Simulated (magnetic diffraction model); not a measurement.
# Neutron lines of TiCuS₂ and the arrangement of its moments

Magnetic parts of calculated neutron powder patterns of TiCuS₂ in the monoclinic space group C2/m, with a = 6.756 Å, b = 3.489 Å, c = 7.077 Å and β = 103.4° (a hypothetical crystal), at 2.41 Å, for three assumed arrangements with the propagation vector (0, ⅓, 0) and up to 0.8 μ_B on Ti. Nuclear parts are left out, and so are lines whose whole intensity is under 0.2 % of the strongest nuclear line.

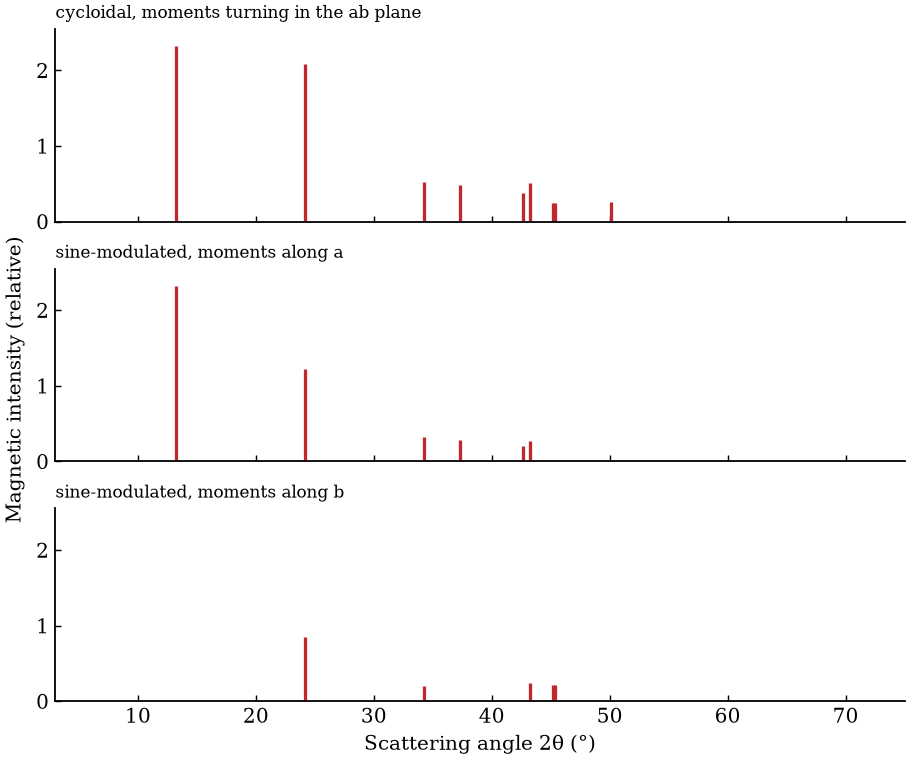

Neutrons see only the part of a moment that stands across the scattering vector. With moments along b, the 0 ⅓ 0 line at 13.2° vanishes because its scattering vector points the same way. The relative strengths of the magnetic lines are therefore a guide to how the moments point.
